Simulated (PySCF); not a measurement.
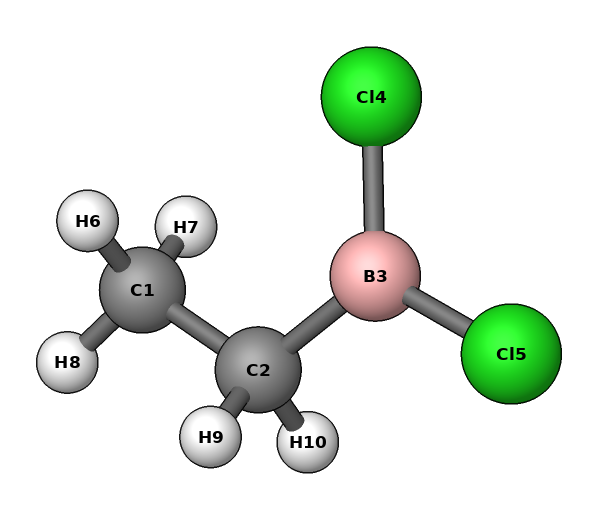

The questions are on IAO charges. Computed geometry: GFN2-xTB optimisation. No frequency run is at hand to confirm it as a minimum. Level of theory: PBE0/pcSseg-1, gas phase (PySCF 2.14.0).

Which atom carries the highest charge (most positive or least negative)?

H9, H10 (0.16 e).

And the lowest?

C1, C2 (−0.41 e).

List the IAO charges.

```json
{"atom": "C1", "value (e)": "−0.41"}
{"atom": "C2", "value (e)": "−0.41"}
{"atom": "B3", "value (e)": "0.15"}
{"atom": "Cl4", "value (e)": "−0.03"}
{"atom": "Cl5", "value (e)": "−0.05"}
{"atom": "H6", "value (e)": "0.14"}
{"atom": "H7", "value (e)": "0.14"}
{"atom": "H8", "value (e)": "0.14"}
{"atom": "H9", "value (e)": "0.16"}
{"atom": "H10", "value (e)": "0.16"}
```

The geometry is semi-empirical. Around B such bond lengths and angles can be off by a tenth of an ångström or more and by several degrees, and values that hang on the shape move with them.

The PBE0/pcSseg-1 NMR shielding run behind this (10 atoms in its input) needed 19 s (wall time) on one thread of Arm Neoverse N1, with a peak memory of 0.58 GiB. The host was shared with other jobs, which can slow a run.
